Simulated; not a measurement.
# Geometry relaxation of Si

The run: geometry relaxation of Si (Fd-3m, 2 atoms in the cell). Method and program: DFT, PBE, PAW with the program's earlier generated frozen-core files (soft_1), scalar-relativistic, PAW set soft_1, no spin polarisation.

The structure was built on a prototype by a generator; it need not be a known phase. It belongs to a series of runs on one base structure; here: cell and atoms relaxed from a first guess. Figures and captions count atoms from 1; the log counts them from 0 in places.

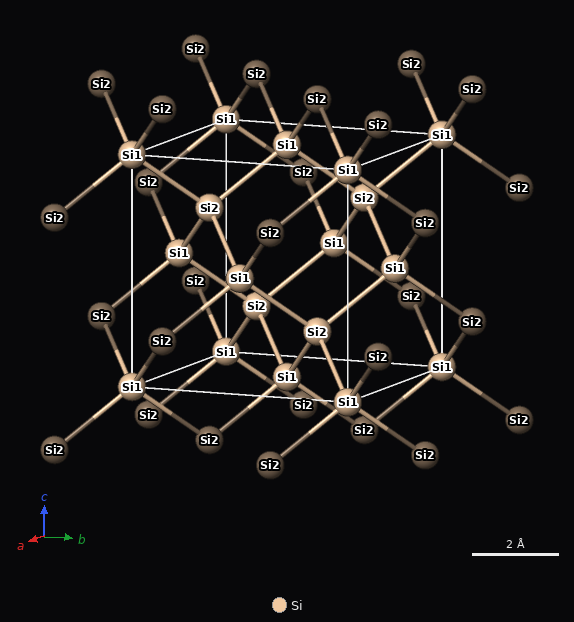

Fig. 1: The structure as given in the input (ball-and-stick view of the cell 4 times as large as that of the calculation, set on its symmetry axes, seen slightly off an axis; neighbours outside the cell are drawn fainter; atoms are numbered from 1 in the order of the input). An atom can appear more than once, as a periodic image. Near neighbours in the periodic cell (some may lie outside the picture): Si has 4 Si at 2.39 Å.

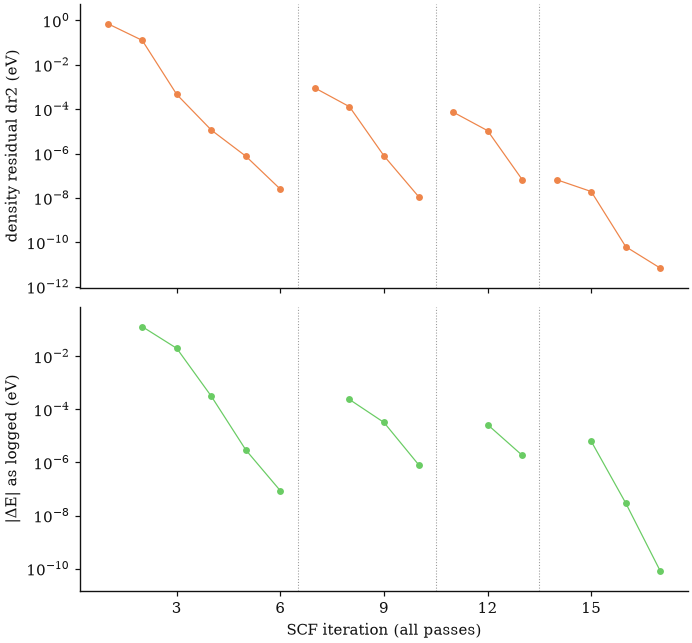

Fig. 2: Convergence of the self-consistent field: density residual dr2 and size of the energy change against the SCF iteration. The dotted lines part the SCF passes of the relaxation: geometry steps, rejected trials and re-solves on a re-selected basis. The passes take 6, 4, 3 and 4 iterations.

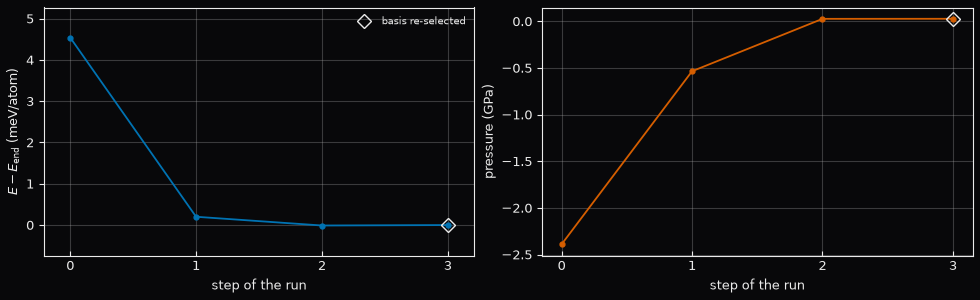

Fig. 3: Progress of the relaxation, step by step (the first geometry is step 0 here and step 1 in the log).

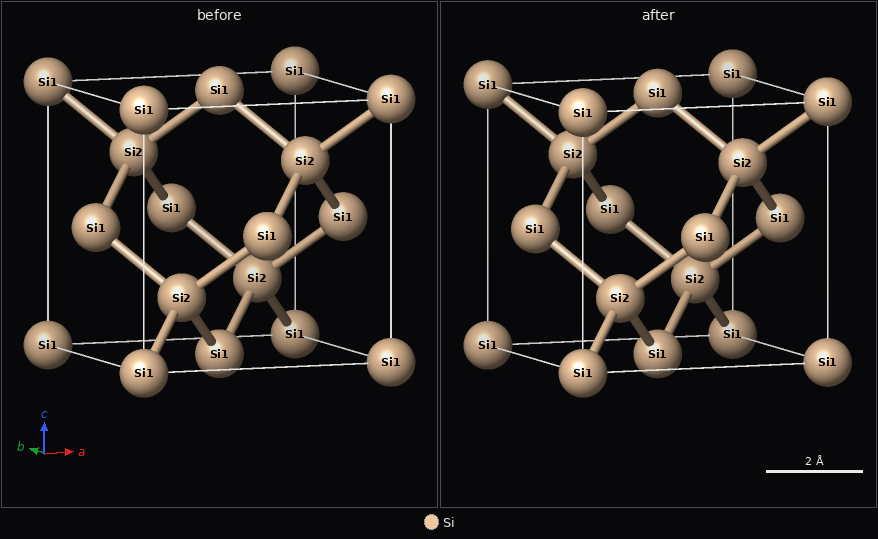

Fig. 4: Before (left) and after (right) the relaxation, at one scale (ball-and-stick view of the cell 4 times as large as that of the calculation, set on its symmetry axes, seen slightly off an axis). Over 2 geometry steps the energy falls by 4.6 meV per atom. All forces vanish by symmetry, so only the cell relaxes. Pressure: −2.39 GPa at the start and 0.03 GPa at the end. The atoms keep their places relative to the cell (all moves are under 0.005 Å). The volume changes by −2.9 %, with a = b = c 5.522 → 5.469 Å (−1.0 %). Among the contacts that change: Si1–Si2 2.391 → 2.368 Å. The space group stays Fd-3m (No. 227). A last SCF at the same geometry on a re-selected plane-wave basis shifts the energy by +0.0 meV per atom. (Atoms are counted from 1 in the order of the input.)

These pictures come from the run below.

Input:
```yaml
crystal:
  lattice:
    - [0.0, 2.7611341602, 2.7611341602]
    - [2.7611341602, 0.0, 2.7611341602]
    - [2.7611341602, 2.7611341602, 0.0]
  atoms:
    - { symbol: Si, position: [0.0, 0.0, 0.0] }
    - { symbol: Si, position: [0.25, 0.25, 0.25] }
kpoints:
  mp_grid: { grid: [13, 13, 13] }
scf:
  occupations: { method: fermi_dirac, width: 0.05 }
hamiltonian:
  xc: pbe
  pseudopotentials: { kind: paw, paw: { folder: soft_1 } }
output:
  forces: true
  stress: true
relax:
  f_tol: 0.005
  max_steps: 80
  cell: {}
```

Launch command:
```bash
dft run input.yaml --threads 1 --pin off --max-ram 2048MiB --backend cpu --events-out ev --progress --plain --runs-dir out
```

Output:
```
Engine: dft, aarch64-unknown-linux-gnu
Pseudopotentials: kind: paw
Pseudopotential: Si, paw, valence charge 4, recommended cutoff 420 eV (normal), [file]
Functional definition: PBE
  parameter kappa = 0.804
  parameter beta = 0.06672455060314922
  exchange = pbe_x(kappa = kappa, mu = beta*pi^2/3)
  correlation = pbe_c(beta = beta)
Crystal: 2 atoms, lattice volume = 42.101 Å³
Basis set: ecut = 420 eV, 869 PW (Γ), exchange–correlation on 54×54×54 points (8 copies of the dense FFT grid, shifted against one another)
Bands: 8, of which v1, the nominal top of the filled ones, is band 4 counted from 1 (3 counted from 0)
Symmetry: 48 space group operations
Space group: Fd-3m (ITA 227), of the structure as read, at distance tolerance 3.5e-5 Å
k-points: 84 of 2197
Non-local potential: Si, projectors of the file, l = 0: 2, l = 1: 2, l = 2: 1
PAW form: soft (Blöchl's): semilocal exchange-correlation on the pseudo side does not see the compensation charge
PAW one-centre angular grid: Si, 110 points (default); XC on 64 Gauss nodes
Initial density: superposition of atomic densities (chi_scale 0.1, normalization cell)
Initial wavefunctions: pseudopotential atomic-orbital guess
Functional: x = pbe(κ = 0.804, μ = 0.2195149727645171), c = pbe(β = 0.06672455060314922)
SCF iter   1: F=—  HF=-1271.766127 eV  |F-HF|=—  |Δ(HF+E_count)|=         —  Δρ=4.34e-2  dr2=7.19e-1  ethr=3.10e-3  ⟨swp⟩=6.5  Hψ=6479  notcnv=0
preconditioner: auto → none  [insulator: Δε(μ)=0.945 eV  Ē_g=9.337 eV  σ=0.050 eV  W_gap=1.00  n_scr=8 (ndim 8)  ℏωp=16.2 eV  f_vac=0.000  D(μ)=0.00/eV (n_scr^D=0)  ε∞_Penn≈4.0]
SCF iter   2: F=—  HF=-1271.634297 eV  |F-HF|=—  |Δ(HF+E_count)|=   1.32e-1  Δρ=1.95e-2  dr2=1.27e-1  ethr=3.10e-3  ⟨swp⟩=2.0  Hψ=1521  notcnv=0
SCF iter   3: F=—  HF=-1271.614280 eV  |F-HF|=—  |Δ(HF+E_count)|=   2.00e-2  Δρ=1.30e-3  dr2=4.62e-4  ethr=1.59e-3  ⟨swp⟩=2.0  Hψ=895  notcnv=0
SCF iter   4: F=—  HF=-1271.614594 eV  |F-HF|=—  |Δ(HF+E_count)|=   3.14e-4  Δρ=2.22e-4  dr2=1.15e-5  ethr=5.77e-6  ⟨swp⟩=2.0  Hψ=1090  notcnv=0
SCF iter   5: F=—  HF=-1271.614597 eV  |F-HF|=—  |Δ(HF+E_count)|=   2.96e-6  Δρ=4.37e-5  dr2=7.63e-7  ethr=1.43e-7  ⟨swp⟩=2.3  Hψ=971  notcnv=0
SCF iter   6: F=-1271.614597 eV  HF=-1271.614597 eV  |F-HF|=1.61e-9  |Δ(HF+E_count)|=   8.57e-8  Δρ=7.82e-6  dr2=2.49e-8  ethr=1.25e-9  ⟨swp⟩=4.9  Hψ=2148  notcnv=0
SCF 1 converged in 6 iterations: F = -1271.614597 eV  dr2 = 2.49e-8
  greatest PAW one-centre occupation: 0.623 electrons in one spin orbital (limit 2), on the Si atom at site 1 (counted from 0), in its partial waves of l = 0
relax step   1: F+E_penalty+E_count = -1271.61459684 eV  Δ(F+E_penalty+E_count) = +0.000e0 eV  max|allowed force component| = 1.850e-17 eV/Å  Δτ_max = 0.0000 Å  P = -2.390 GPa  Ω = 42.101 Å³  (6 SCF iters, dr2 threshold 1.00e-7 eV, accepted)
Crystal: 2 atoms, lattice volume = 41.164 Å³
Basis set: ecut = 420 eV, 821 PW (Γ), exchange–correlation on 54×54×54 points (8 copies of the dense FFT grid, shifted against one another)
Initial density: handed on by an earlier stage of this run
Initial wavefunctions: those handed on with the density
iter 1 solved again at ethr=1.02e-5 eV; its pass at ethr=3.10e-3 eV (dr2=8.15e-4 eV) is discarded
SCF iter   1: F=—  HF=-1271.623546 eV  |F-HF|=—  |Δ(HF+E_count)|=         —  Δρ=1.27e-3  dr2=9.05e-4  ethr=1.02e-5  ⟨swp⟩=2.2  Hψ=6670  notcnv=0
preconditioner: auto → none  [insulator: Δε(μ)=0.654 eV  Ē_g=9.349 eV  σ=0.050 eV  W_gap=1.00  n_scr=8 (ndim 8)  ℏωp=16.4 eV  f_vac=0.000  D(μ)=0.00/eV (n_scr^D=0)  ε∞_Penn≈4.1]
SCF iter   2: F=—  HF=-1271.623309 eV  |F-HF|=—  |Δ(HF+E_count)|=   2.37e-4  Δρ=5.11e-4  dr2=1.30e-4  ethr=1.02e-5  ⟨swp⟩=1.1  Hψ=692  notcnv=0
SCF iter   3: F=—  HF=-1271.623277 eV  |F-HF|=—  |Δ(HF+E_count)|=   3.22e-5  Δρ=4.95e-5  dr2=7.88e-7  ethr=1.62e-6  ⟨swp⟩=2.0  Hψ=1008  notcnv=0
SCF iter   4: F=-1271.623278 eV  HF=-1271.623278 eV  |F-HF|=2.50e-8  |Δ(HF+E_count)|=   8.32e-7  Δρ=6.45e-6  dr2=1.16e-8  ethr=2.50e-9  ⟨swp⟩=4.9  Hψ=2160  notcnv=0
SCF 2 converged in 4 iterations: F = -1271.623278 eV  dr2 = 1.16e-8
relax step   2: F+E_penalty+E_count = -1271.62327809 eV  Δ(F+E_penalty+E_count) = -8.681e-3 eV  max|allowed force component| = 6.014e-17 eV/Å  Δτ_max = 0.0000 Å  P = -0.535 GPa  Ω = 41.164 Å³  energy of the carried Pulay correction = +1.431e-5 eV  (4 SCF iters, dr2 threshold 2.00e-7 eV, accepted)
Crystal: 2 atoms, lattice volume = 40.901 Å³
iter 1 solved again at ethr=8.43e-7 eV; its pass at ethr=3.10e-3 eV (dr2=6.75e-5 eV) is discarded
SCF iter   1: F=—  HF=-1271.623730 eV  |F-HF|=—  |Δ(HF+E_count)|=         —  Δρ=3.62e-4  dr2=7.43e-5  ethr=8.43e-7  ⟨swp⟩=2.6  Hψ=6459  notcnv=0
preconditioner: auto → none  [insulator: Δε(μ)=0.637 eV  Ē_g=9.376 eV  σ=0.050 eV  W_gap=1.00  n_scr=8 (ndim 8)  ℏωp=16.4 eV  f_vac=0.000  D(μ)=0.00/eV (n_scr^D=0)  ε∞_Penn≈4.1]
SCF iter   2: F=—  HF=-1271.623704 eV  |F-HF|=—  |Δ(HF+E_count)|=   2.67e-5  Δρ=1.46e-4  dr2=1.08e-5  ethr=8.43e-7  ⟨swp⟩=1.1  Hψ=693  notcnv=0
SCF iter   3: F=-1271.623702 eV  HF=-1271.623702 eV  |F-HF|=6.46e-8  |Δ(HF+E_count)|=   1.87e-6  Δρ=1.47e-5  dr2=6.78e-8  ethr=2.50e-9  ⟨swp⟩=3.8  Hψ=2778  notcnv=0
SCF 3 converged in 3 iterations: F = -1271.623702 eV  dr2 = 6.78e-8
  greatest PAW one-centre occupation: 0.624 electrons in one spin orbital (limit 2), on the Si atom at site 1 (counted from 0), in its partial waves of l = 0
relax step   3: F+E_penalty+E_count = -1271.62370194 eV  Δ(F+E_penalty+E_count) = -4.239e-4 eV  max|allowed force component| = 6.014e-17 eV/Å  Δτ_max = 0.0000 Å  P = +0.027 GPa  Ω = 40.901 Å³  energy of the carried Pulay correction = +1.838e-5 eV  (3 SCF iters, dr2 threshold 2.00e-7 eV, accepted)
Initial wavefunctions: pseudopotential atomic-orbital guess (no wavefunctions were taken with the density)
iter 1 solved again at ethr=1.29e-7 eV; its pass at ethr=3.10e-3 eV (dr2=1.04e-5 eV) is discarded
SCF iter   1: F=—  HF=-1271.623687 eV  |F-HF|=—  |Δ(HF+E_count)|=         —  Δρ=1.55e-5  dr2=6.65e-8  ethr=1.29e-7  ⟨swp⟩=3.2  Hψ=8577  notcnv=0
preconditioner: auto → none  [insulator: Δε(μ)=0.634 eV  Ē_g=9.375 eV  σ=0.050 eV  W_gap=1.00  n_scr=8 (ndim 8)  ℏωp=16.4 eV  f_vac=0.000  D(μ)=0.00/eV (n_scr^D=0)  ε∞_Penn≈4.1]
SCF iter   2: F=—  HF=-1271.623680 eV  |F-HF|=—  |Δ(HF+E_count)|=   6.30e-6  Δρ=8.09e-6  dr2=1.95e-8  ethr=8.31e-10  ⟨swp⟩=2.6  Hψ=1023  notcnv=0
SCF iter   3: F=—  HF=-1271.623680 eV  |F-HF|=—  |Δ(HF+E_count)|=   2.93e-8  Δρ=5.37e-7  dr2=6.36e-11  ethr=2.43e-10  ⟨swp⟩=2.1  Hψ=991  notcnv=0
SCF iter   4: F=-1271.623680 eV  HF=-1271.623680 eV  |F-HF|=1.11e-11  |Δ(HF+E_count)|=  8.05e-11  Δρ=1.82e-7  dr2=6.89e-12  ethr=1.00e-12  ⟨swp⟩=6.1  Hψ=2554  notcnv=0
SCF 4 converged in 4 iterations: F = -1271.623680 eV  dr2 = 6.89e-12
relax step   4: F+E_penalty+E_count = -1271.62368049 eV  Δ(F+E_penalty+E_count) = +2.144e-5 eV  max|allowed force component| = 2.371e-17 eV/Å  Δτ_max = 0.0000 Å  P = +0.027 GPa  Ω = 40.901 Å³  stress off target by 2.74e-2 GPa  SCF on the basis re-selected at this cell (its energy is not comparable with the rows above)  (4 SCF iters)
basis re-selected at this cell: Δ(F+E_penalty+E_count) = +2.144e-5 eV, ΔP = +0.001 GPa vs the last step (what re-selecting the basis moved, of the pressure what is left beyond the Pulay correction that the steps carried, after the strain that the cell walked since its last selection, with what the two solves' SCF thresholds leave and, on support functions, any second-order correction that the steps lacked; it is no measure of the basis error at this ecutwfc). This SCF's stress stands 2.74e-2 GPa from its target on what of the cell is left free (relax.cell.stress_tol is 5.00e-2 GPa) and its largest allowed force component is 2.37e-17 eV/Å (relax.f_tol is 5.00e-3 eV/Å): within both
SCF converged after 4 iterations
Free energy (F): -1271.623680 eV
Harris-Foulkes:  -1271.623680 eV  (|F-HF|=1.11e-11)
Internal energy: -1271.623669 eV  (E = F + TS)
E sigma→0 (E₀):  -1271.623675 eV
Entropy (-TS):   -0.000011 eV (-0.006 meV/atom)
Fermi energy:    6.299034 eV
--- Per-component energies (eV) ---
  E_band       = 7.952490
  E_kinetic    = 80.641371
  E_local      = -50.254905  (includes V_loc(G=0)·N_el)
  E_nonlocal   = 45.374194
  E_hartree    = 15.178107
  E_xc         = -112.543023
  E_vxc        = -95.008932  (∫ρ·V_xc dr)
  E_paw        = -1023.100469  (= ΣΔE_a)
  E_vpaw       = -3.155528  (= ΣTr[D̂ρ^β])
  E_aug_tail   = 0.000076  (compensation charges beyond the density's cutoff)
  E_ewald      = -226.919020
  E_smearing   = -0.000011  (= −TS)
  E_closure    = 0.000000  (closes the sum)
  Σ components = -1271.623680   (vs F -1271.623680, Δ=0.00e0)
--- Forces (eV/Å), atoms counted from 1 ---
  atom   1  Si     0.00000000    -0.00000000    -0.00000000
  atom   2  Si     0.00000000     0.00000000     0.00000000
  max |Σ_I F_I| component: 5.55e-17 eV/Å
--- Stress (GPa, compression-positive) ---
        0.027361      -0.000000      -0.000000
       -0.000000       0.027361      -0.000000
       -0.000000      -0.000000       0.027361
  P = ⅓ Tr σ = 0.0274 GPa (0.274 kbar)
--- Relaxed structure (3 steps of the walk, 3 accepted, 1 SCFs on fresh bases) ---
  F+E_penalty+E_count = -1271.62368049 eV   max|allowed force component| = 2.371e-17 eV/Å   (the final SCF, on the basis selected at the relaxed cell)
  cell:  # Å, volume = 40.9011 Å³
    - [8.104826139824549e-34, 2.7346489332078057, 2.7346489332078057]
    - [2.7346489332078057, -6.178138589885903e-34, 2.7346489332078057]
    - [2.7346489332078057, 2.7346489332078057, -4.5699117920032325e-34]
  atoms:
    - { symbol: Si, position: [-4.326539951644844e-35, 4.3197282907396035e-35, 4.3991976679674024e-35] }
    - { symbol: Si, position: [0.25, 0.25, 0.25] }
```

Trajectory as extended XYZ (Å, eV, eV/Å), 4 frames, from step=1 to step=4:
```
2
Lattice="0.0000 2.7611 2.7611 2.7611 0.0000 2.7611 2.7611 2.7611 0.0000" Properties=species:S:1:pos:R:3:forces:R:3 step=1 energy=-1271.61460 pressure_GPa=-2.39
Si    0.0000    0.0000    0.0000    0.0000   0.0000   0.0000
Si    1.3806    1.3806    1.3806    0.0000   0.0000   0.0000
2
Lattice="0.0000 2.7405 2.7405 2.7405 0.0000 2.7405 2.7405 2.7405 0.0000" Properties=species:S:1:pos:R:3:forces:R:3 step=2 energy=-1271.62328 pressure_GPa=-0.54
Si    0.0000    0.0000    0.0000    0.0000   0.0000   0.0000
Si    1.3702    1.3702    1.3702    0.0000   0.0000   0.0000
2
Lattice="0.0000 2.7346 2.7346 2.7346 0.0000 2.7346 2.7346 2.7346 0.0000" Properties=species:S:1:pos:R:3:forces:R:3 step=3 energy=-1271.62370 pressure_GPa=0.03
Si    0.0000    0.0000    0.0000    0.0000   0.0000   0.0000
Si    1.3673    1.3673    1.3673    0.0000   0.0000   0.0000
2
Lattice="0.0000 2.7346 2.7346 2.7346 0.0000 2.7346 2.7346 2.7346 0.0000" Properties=species:S:1:pos:R:3:forces:R:3 step=4 energy=-1271.62368 pressure_GPa=0.03
Si    0.0000    0.0000    0.0000    0.0000   0.0000   0.0000
Si    1.3673    1.3673    1.3673    0.0000   0.0000   0.0000
```

Key numbers:

| quantity | value |
| --- | --- |
| outcome | converged |
| space group (tolerance 0.01 Å) | Fd-3m (227) |
| electrons treated | 8 |
| free energy | −1271.6237 eV |
| Fermi energy | 6.299 eV |
| pressure | 0.03 GPa |
| final volume | 40.90 Å³ |
| largest force (length of the vector) at the end | under 0.001 eV/Å |
| final cell | a = 3.867 Å, b = 3.867 Å, c = 3.867 Å, α = 60.00°, β = 60.00°, γ = 60.00° |
| hardware | 1 thread of Arm Neoverse V2, 24 GiB of memory available, shared host |
| wall time | 5.7 s |
| peak memory | 0.3 GiB |
